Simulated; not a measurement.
# SiC/Be2C/NbB2: a contact from a semiconductor to a metal, part 2 of 5

Is SiC/Be2C/NbB2 a contact for electrons or for holes? The semiconductor is SiC zinc blende(111), undoped, with its far face capped by hydrogen, and the metal is NbB2 AlB2(0001), with Be2C fluorite(111) between them (whole trilayers). After relaxation the nearest pair at the metal is B–C at 1.86 Å, along the normal. The common net has a side of 3.097 Å, which strains the semiconductor by +0.0 %, the layer between by +1.1 % and the metal by -0.4 %, against typed lattice constants near PBE's. The first steps treat the bulk crystals alone.

PBE DFT, plane waves, PAW files (the session's first sound run).

So far. Step 2 (The strained electrode, 6 atoms, electrode SiC zinc …): Little changed from the start: no atom moved by 0.005 Å and no cell edge by 0.1 %.

## 4. Relaxation

System of this step: SiC/Be2C/NbB2. The cell holds 24 atoms: 6 C, 3 Si, 6 Be, 6 B, 2 Nb and 1 H. Cell: a = 3.097 Å, b = 3.097 Å, c = 36.788 Å, α = 90.0°, β = 90.0°, γ = 120.0°. Vacuum lies along c.

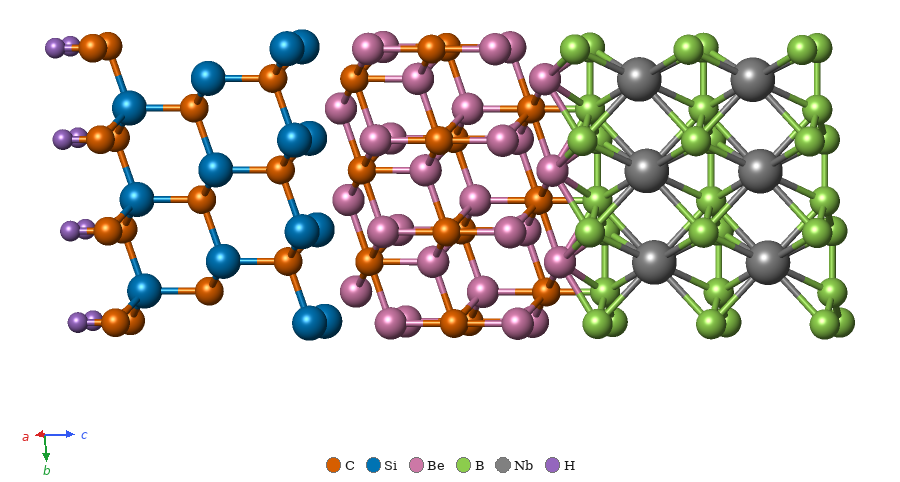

The cell of this step (carbon orange, silicon blue, beryllium pink, boron green, niobium grey, hydrogen purple). Bonds to atoms that aren't drawn are left out. 1×3×1 cells are drawn. Some periodic images of atoms are drawn too.

The bonds at the contact set its dipole, and with it the barrier heights, so the interface is relaxed first in a short slab. The dipole correction removes the field between the unlike outer faces.

input.yaml reads:

```yaml
crystal:
  lattice:
    - [3.097, 0.0, 0.0]
    - [-1.5485, 2.6820806755, 0.0]
    - [0.0, 0.0, 36.7878358795]
  atoms:
    - { symbol: C, position: [0.0, 0.0, 0.2174631861] }
    - { symbol: Si, position: [0.33333333, 0.66666667, 0.2346486708] }
    - { symbol: C, position: [0.33333333, 0.66666667, 0.286205125] }
    - { symbol: Si, position: [0.66666667, 0.33333333, 0.3033906097] }
    - { symbol: C, position: [0.66666667, 0.33333333, 0.3549470639] }
    - { symbol: Si, position: [0.0, 0.0, 0.3721325486] }
    - { symbol: Be, position: [0.33333333, 0.66666667, 0.4030931856] }
    - { symbol: C, position: [0.66666667, 0.33333333, 0.4199451717] }
    - { symbol: Be, position: [0.0, 0.0, 0.4367971578] }
    - { symbol: Be, position: [0.66666667, 0.33333333, 0.47050113] }
    - { symbol: C, position: [0.0, 0.0, 0.487353116] }
    - { symbol: Be, position: [0.33333333, 0.66666667, 0.5042051021] }
    - { symbol: Be, position: [0.0, 0.0, 0.5379090743] }
    - { symbol: C, position: [0.33333333, 0.66666667, 0.5547610604] }
    - { symbol: Be, position: [0.66666667, 0.33333333, 0.5716130465] }
    - { symbol: B, position: [0.0, 0.0, 0.6015142346] }
    - { symbol: B, position: [0.33333333, 0.66666667, 0.6015142346] }
    - { symbol: Nb, position: [0.66666667, 0.33333333, 0.6467698794] }
    - { symbol: B, position: [0.0, 0.0, 0.6920255242] }
    - { symbol: B, position: [0.33333333, 0.66666667, 0.6920255242] }
    - { symbol: Nb, position: [0.66666667, 0.33333333, 0.7372811691] }
    - { symbol: B, position: [0.0, 0.0, 0.7825368139] }
    - { symbol: B, position: [0.33333333, 0.66666667, 0.7825368139] }
    - { symbol: H, position: [0.0, 0.0, 0.187561998] }
kpoints:
  mp_grid: { grid: [8, 8, 1] }
scf:
  occupations: { method: fermi_dirac, width: 0.1 }
  max_iter: 150
hamiltonian:
  xc: pbe
efield:
  axis: 3
  dipole_correction: true
relax:
  f_tol: 0.04
  max_steps: 60
output:
  forces: true
```

On the command line:

```
> dft run input.yaml --threads 4 --pin off --max-ram 16384MiB --backend cpu --events-out ev --progress --plain --runs-dir out
```

Numbers of over 12 decimals in the logs are rounded to 6 here.

Output:

```text
[...]
Crystal: 24 atoms, lattice volume = 305.575 Å³
Basis set: ecut = 420 eV, 5943 PW (Γ), exchange–correlation on 48×48×500 points (8 copies of the dense FFT grid, shifted against one another)
Bands: 71, of which v1, the nominal top of the filled ones, is band 47 counted from 1 (46 counted from 0)
Symmetry: 6 space group operations
[...]
k-points: 10 of 64 (time reversal used)
[...]
SCF iter   1: F=—  HF=-14024.681118 eV  |F-HF|=—  |Δ(HF+E_count)|=         —  Δρ=1.25e-2  dr2=3.06e1  ethr=1.77e-3  p=-0.126 e·Å  D=-7.44e-2 V/Å  ΔV_dip=2.74 eV  dr2_dipole=1.54e1  V_vac-E_F(+/−)=5.33/2.59 eV  ⟨swp⟩=11.0  Hψ=4489  notcnv=0  defer=59
efield: sawtooth ramp at fractional position 0.9350 (placed from the atoms, in the widest stretch of the axis that holds none; the zero of the levels goes with the place), width 0.1000; the density the first Hamiltonian is built on has a dipole p = -0.126 e·Å; the dipole correction subtracts the counter field D = -7.44e-2 V/Å, which shifts the + side's vacuum level by +2.74 eV against the − side's; the planar-averaged density in the ramp window peaks in size at 5.5e-5 e/Å³
[...]
SCF iter   2: F=—  HF=-14024.386569 eV  |F-HF|=—  |Δ(HF+E_count)|=   2.95e-1  Δρ=9.71e-3  dr2=3.58e0  ethr=1.77e-3  p=-0.054 e·Å  D=-3.20e-2 V/Å  ΔV_dip=1.18 eV  dr2_dipole=2.72e0  V_vac-E_F(+/−)=6.37/5.19 eV  ⟨swp⟩=3.6  Hψ=1214  notcnv=0  defer=91
[...]
SCF iter   9: F=-14024.172781 eV  HF=-14024.172815 eV  |F-HF|=3.43e-5  |Δ(HF+E_count)|=   2.38e-5  Δρ=3.22e-5  dr2=2.55e-5  ethr=4.30e-8  p=-0.138 e·Å  D=-8.18e-2 V/Å  ΔV_dip=3.01 eV  dr2_dipole=1.22e-5  V_vac-E_F(+/−)=6.33/3.32 eV  ⟨swp⟩=4.0  Hψ=2932  notcnv=0
SCF 1 converged in 9 iterations: F = -14024.172781 eV  dr2 = 2.55e-5
[...]
relax step   1: F+E_penalty+E_count = -14024.17278091 eV  Δ(F+E_penalty+E_count) = +0.000e0 eV  max|allowed force component| = 4.425e0 eV/Å  Δτ_max = 0.0000 Å  (9 SCF iters, dr2 threshold 4.00e-5 eV, accepted)
[...]
SCF iter   1: F=—  HF=-14026.831892 eV  |F-HF|=—  |Δ(HF+E_count)|=         —  Δρ=1.39e-2  dr2=1.25e0  ethr=1.35e-3  p=-0.138 e·Å  D=-8.18e-2 V/Å  ΔV_dip=3.01 eV  dr2_dipole=1.70e-1  V_vac-E_F(+/−)=6.46/3.45 eV  ⟨swp⟩=1.0  Hψ=3300  notcnv=0  defer=80
efield: sawtooth ramp at fractional position 0.9350 (handed on by an earlier solve), width 0.1000; the density the first Hamiltonian is built on has a dipole p = -0.138 e·Å; the dipole correction subtracts the counter field D = -8.18e-2 V/Å, which shifts the + side's vacuum level by +3.01 eV against the − side's; the planar-averaged density in the ramp window peaks in size at 3.9e-6 e/Å³
[...]
SCF iter   2: F=—  HF=-14026.663458 eV  |F-HF|=—  |Δ(HF+E_count)|=   1.68e-1  Δρ=7.61e-3  dr2=4.86e-1  ethr=1.34e-3  p=-0.154 e·Å  D=-9.13e-2 V/Å  ΔV_dip=3.36 eV  dr2_dipole=7.39e-2  V_vac-E_F(+/−)=6.32/2.96 eV  ⟨swp⟩=3.2  Hψ=1334  notcnv=0  defer=85
[...]
SCF iter   7: F=-14026.555359 eV  HF=-14026.555422 eV  |F-HF|=6.38e-5  |Δ(HF+E_count)|=   8.07e-5  Δρ=6.76e-5  dr2=5.37e-5  ethr=1.08e-7  p=-0.144 e·Å  D=-8.55e-2 V/Å  ΔV_dip=3.15 eV  dr2_dipole=1.71e-5  V_vac-E_F(+/−)=6.32/3.17 eV  ⟨swp⟩=4.4  Hψ=2901  notcnv=0
SCF 2 converged in 7 iterations: F = -14026.555359 eV  dr2 = 5.37e-5
relax step   2: F+E_penalty+E_count = -14026.55535864 eV  Δ(F+E_penalty+E_count) = -2.383e0 eV  max|allowed force component| = 3.476e0 eV/Å  Δτ_max = 0.1945 Å  (7 SCF iters, dr2 threshold 1.00e-4 eV, accepted)
[...]
SCF iter   8: F=-14027.856641 eV  HF=-14027.856658 eV  |F-HF|=1.77e-5  |Δ(HF+E_count)|=   2.23e-5  Δρ=2.72e-5  dr2=1.82e-5  ethr=1.08e-7  p=-0.142 e·Å  D=-8.40e-2 V/Å  ΔV_dip=3.09 eV  dr2_dipole=7.53e-7  V_vac-E_F(+/−)=6.30/3.21 eV  ⟨swp⟩=3.9  Hψ=2712  notcnv=0
SCF 3 converged in 8 iterations: F = -14027.856641 eV  dr2 = 1.82e-5
relax step   3: F+E_penalty+E_count = -14027.85664076 eV  Δ(F+E_penalty+E_count) = -1.301e0 eV  max|allowed force component| = 1.313e0 eV/Å  Δτ_max = 0.1944 Å  (8 SCF iters, dr2 threshold 1.00e-4 eV, accepted)
[...]
relax step   4: F+E_penalty+E_count = -14028.43619180 eV  Δ(F+E_penalty+E_count) = -5.796e-1 eV  max|allowed force component| = 5.271e-1 eV/Å  Δτ_max = 0.1973 Å  (7 SCF iters, dr2 threshold 1.00e-4 eV, accepted)
[...]
relax step   5: F+E_penalty+E_count = -14028.78305544 eV  Δ(F+E_penalty+E_count) = -3.469e-1 eV  max|allowed force component| = 3.379e-1 eV/Å  Δτ_max = 0.2000 Å  (9 SCF iters, dr2 threshold 3.96e-5 eV, accepted)
[...]
relax step   6: F+E_penalty+E_count = -14028.99400628 eV  Δ(F+E_penalty+E_count) = -2.110e-1 eV  max|allowed force component| = 1.926e-1 eV/Å  Δτ_max = 0.2000 Å  (9 SCF iters, dr2 threshold 1.84e-5 eV, accepted)
[...]
relax step   7: F+E_penalty+E_count = -14029.07658779 eV  Δ(F+E_penalty+E_count) = -8.258e-2 eV  max|allowed force component| = 6.869e-2 eV/Å  Δτ_max = 0.2000 Å  (9 SCF iters, dr2 threshold 1.21e-5 eV, accepted)
[...]
relax step   8: F+E_penalty+E_count = -14029.08117090 eV  Δ(F+E_penalty+E_count) = -4.583e-3 eV  max|allowed force component| = 4.172e-2 eV/Å  Δτ_max = 0.0548 Å  (10 SCF iters, accepted)
SCF iter   1: F=—  HF=-14029.081868 eV  |F-HF|=—  |Δ(HF+E_count)|=         —  Δρ=8.10e-4  dr2=3.05e-3  ethr=3.32e-5  p=-0.152 e·Å  D=-9.02e-2 V/Å  ΔV_dip=3.32 eV  dr2_dipole=2.01e-4  V_vac-E_F(+/−)=6.30/2.98 eV  ⟨swp⟩=2.2  Hψ=1427  notcnv=0  defer=119
[...]
SCF iter   8: F=-14029.081409 eV  HF=-14029.081409 eV  |F-HF|=2.00e-8  |Δ(HF+E_count)|=   1.02e-8  Δρ=1.68e-6  dr2=3.43e-8  ethr=1.08e-10  p=-0.152 e·Å  D=-9.03e-2 V/Å  ΔV_dip=3.32 eV  dr2_dipole=2.17e-9  V_vac-E_F(+/−)=6.30/2.98 eV  ⟨swp⟩=5.0  Hψ=2379  notcnv=0
[...]
SCF 9 converged in 8 iterations: F = -14029.081409 eV  dr2 = 3.43e-8
relax step   9: F+E_penalty+E_count = -14029.08140925 eV  Δ(F+E_penalty+E_count) = -2.384e-4 eV  max|allowed force component| = 1.896e-2 eV/Å  Δτ_max = 0.0079 Å  (8 SCF iters, accepted)
SCF converged after 8 iterations
Free energy (F): -14029.081409 eV
[...]
Internal energy: -14029.011626 eV  (E = F + TS)
E sigma→0 (E₀):  -14029.046518 eV
Entropy (-TS):   -0.069783 eV (-2.908 meV/atom)
Fermi energy:    6.200118 eV
Dipole field:    D = -0.090320 V/Å  (p = -0.152524 e·Å, saw-weighted, corrected)
Work function:   Φ+ = 6.3064 eV   Φ− = 2.9840 eV
Levels:          The Fermi level and band energies are counted from a zero that moves with the ramp; work functions are not
Vacuum region:   at the solve's end the planar-averaged density reaches 1.67e-5 e/Å³ inside the ramp window [0.9079, 0.0622] (bound 1e-5 e/Å³); by the running means of the window's planes the mean density over a ramp is at most 1.62e-5 e/Å³, which is held to the bound (the quickstart, § The vacuum guard, A window that rings)
[...]
--- Forces (eV/Å), atoms counted from 1 ---
  atom   1  C     -0.00000000    -0.00000000     0.00254460
  atom   2  Si     0.00000000     0.00000000    -0.00158113
  atom   3  C     -0.00000000    -0.00000000    -0.00201847
  atom   4  Si     0.00000000     0.00000000     0.00325413
  atom   5  C     -0.00000000    -0.00000000     0.00150933
  atom   6  Si     0.00000000     0.00000000     0.00310615
  atom   7  Be    -0.00000000    -0.00000000    -0.00274110
  atom   8  C      0.00000000     0.00000000    -0.00531312
  atom   9  Be     0.00000000     0.00000000     0.00112898
  atom  10  Be    -0.00000000    -0.00000000     0.00389998
  atom  11  C      0.00000000     0.00000000    -0.00285783
  atom  12  Be     0.00000000     0.00000000     0.00020041
  atom  13  Be    -0.00000000    -0.00000000    -0.00505167
  atom  14  C     -0.00000000    -0.00000000    -0.00695722
  atom  15  Be     0.00000000     0.00000000     0.01897021
  atom  16  B      0.00000000    -0.00000000     0.00903095
  atom  17  B     -0.00000000    -0.00000000    -0.01737606
  atom  18  Nb     0.00000000     0.00000000    -0.00104335
  atom  19  B     -0.00000000    -0.00000000     0.00328231
  atom  20  B      0.00000000     0.00000000     0.00451964
  atom  21  Nb     0.00000000     0.00000000    -0.00148006
  atom  22  B     -0.00000000    -0.00000000    -0.00010438
  atom  23  B      0.00000000     0.00000000     0.00081042
  atom  24  H      0.00000000     0.00000000    -0.00551608
  max |Σ_I F_I| component: 2.17e-4 eV/Å
--- Relaxed structure (9 steps of the walk, 9 accepted, 0 SCFs on fresh bases) ---
  F+E_penalty+E_count = -14029.08140925 eV   max|allowed force component| = 1.896e-2 eV/Å
  atoms:
    - { symbol: C, position: [1.0793834964505621e-17, -1.2143064900524321e-17, 0.191755] }
    - { symbol: Si, position: [0.333333, 0.666667, 0.207961] }
    - { symbol: C, position: [0.333333, 0.666667, 0.259532] }
    - { symbol: Si, position: [0.666667, 0.333333, 0.276671] }
    - { symbol: C, position: [0.666667, 0.333333, 0.328422] }
    - { symbol: Si, position: [1.0793834964505476e-17, -1.2143064900524501e-17, 0.345075] }
    - { symbol: Be, position: [0.333333, 0.666667, 0.408347] }
    - { symbol: C, position: [0.666667, 0.333333, 0.424950] }
    - { symbol: Be, position: [1.0793834964505501e-17, -1.2143064900524532e-17, 0.439386] }
    - { symbol: Be, position: [0.666667, 0.333333, 0.475186] }
    - { symbol: C, position: [1.0793834964506407e-17, -1.2143064900523164e-17, 0.493319] }
    - { symbol: Be, position: [0.333333, 0.666667, 0.508358] }
[...]
- { symbol: C, position: [0.333333, 0.666667, 0.561401] }
    - { symbol: Be, position: [0.666667, 0.333333, 0.579026] }
    - { symbol: B, position: [1.0793834964505723e-17, -1.2143064900524198e-17, 0.623587] }
    - { symbol: B, position: [0.333333, 0.666667, 0.611884] }
    - { symbol: Nb, position: [0.666667, 0.333333, 0.665398] }
    - { symbol: B, position: [1.0793834964505614e-17, -1.2143064900524324e-17, 0.710214] }
    - { symbol: B, position: [0.333333, 0.666667, 0.709670] }
    - { symbol: Nb, position: [0.666667, 0.333333, 0.754534] }
    - { symbol: B, position: [1.0793834964505601e-17, -1.2143064900524342e-17, 0.799326] }
    - { symbol: B, position: [0.333333, 0.666667, 0.799814] }
    - { symbol: H, position: [1.0793834964505621e-17, -1.2143064900524316e-17, 0.161700] }
```

The job ended after 46 s (4 threads of Arm Neoverse V2, shared host; peak memory 0.87 GiB).

Relaxation path:

| step | energy less that of the first step (eV) | largest force component (eV/Å) |
| --- | --- | --- |
| 1 | 0.0000 | 4.4247 |
| 2 | -2.3826 | 3.4763 |
| 3 | -3.6839 | 1.3125 |
| 4 | -4.2634 | 0.5271 |
| 5 | -4.6103 | 0.3379 |
| 6 | -4.8212 | 0.1926 |
| 7 | -4.9038 | 0.0687 |
| 8 | -4.9084 | 0.0417 |
| 9 | -4.9086 | 0.0190 |

The run keeps the 6 symmetry operations that it works with, so distortions that break them were not tested.

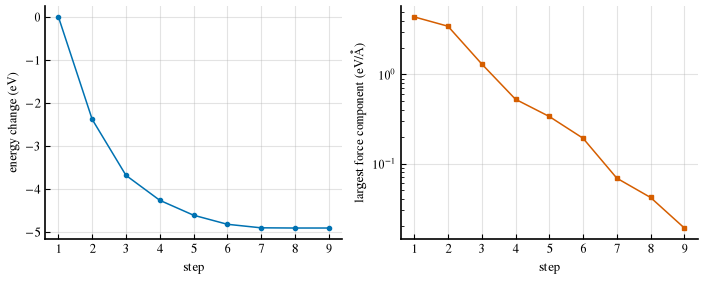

Energy and largest force along the relaxation.

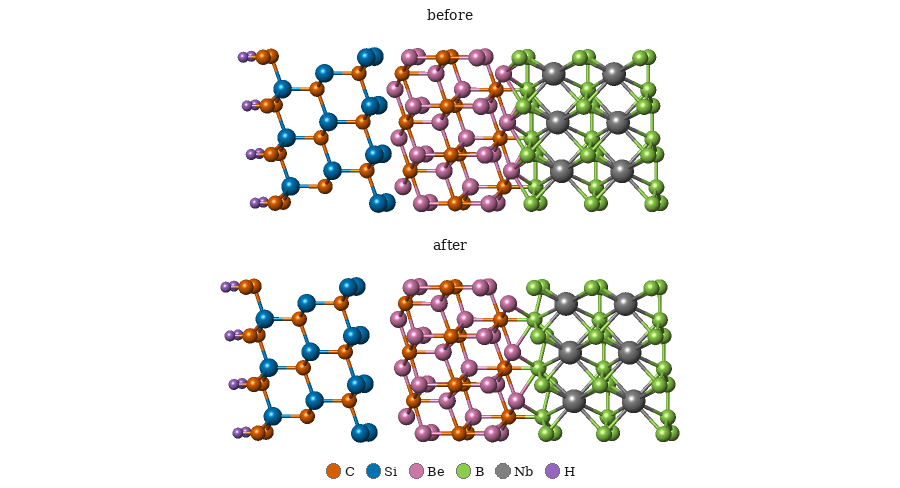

The structure before and after the relaxation, drawn at the same scale. Bonds to atoms that aren't drawn are left out.

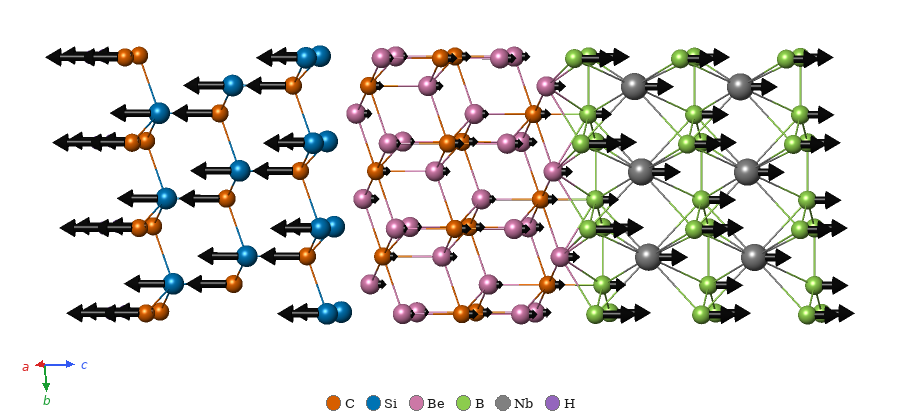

Displacements in the relaxation, exaggerated; the longest in the cell stands for 1.00 Å. Bonds to atoms that aren't drawn are left out. 1×3×1 cells are drawn. Some periodic images of atoms are drawn too.

The atoms that moved most (Å):

| atom | dx | dy | dz | length |
| --- | --- | --- | --- | --- |
| Si6 | 0.000 | 0.000 | -0.995 | 0.995 |
| Si4 | 0.000 | 0.000 | -0.983 | 0.983 |
| Si2 | 0.000 | 0.000 | -0.982 | 0.982 |
| C3 | 0.000 | 0.000 | -0.981 | 0.981 |
| C5 | 0.000 | 0.000 | -0.976 | 0.976 |
| H24 | 0.000 | 0.000 | -0.951 | 0.951 |
| C1 | 0.000 | 0.000 | -0.946 | 0.946 |
| B16 | 0.000 | 0.000 | 0.812 | 0.812 |

This step gave:

```yaml
free_energy: -14029.0814 eV
fermi_energy: 6.200 eV
```

The largest force component on a free atom ends at 0.019 eV/Å. At one or more of this run's solves the program warned of density in the dipole ramp over its bound, where dipole, forces and levels can be off.

(Continued in part 3 of 5.)

[Logs are printed without paths, hosts, clocks, repeated set-up lines and the standing remarks that a program may print on its own settings, such as how far it seeks lower states.]

[Hosts, paths, dates, database ids (printed as entryN), source tags and the programs' standing remarks are cut or masked in the printed files.]
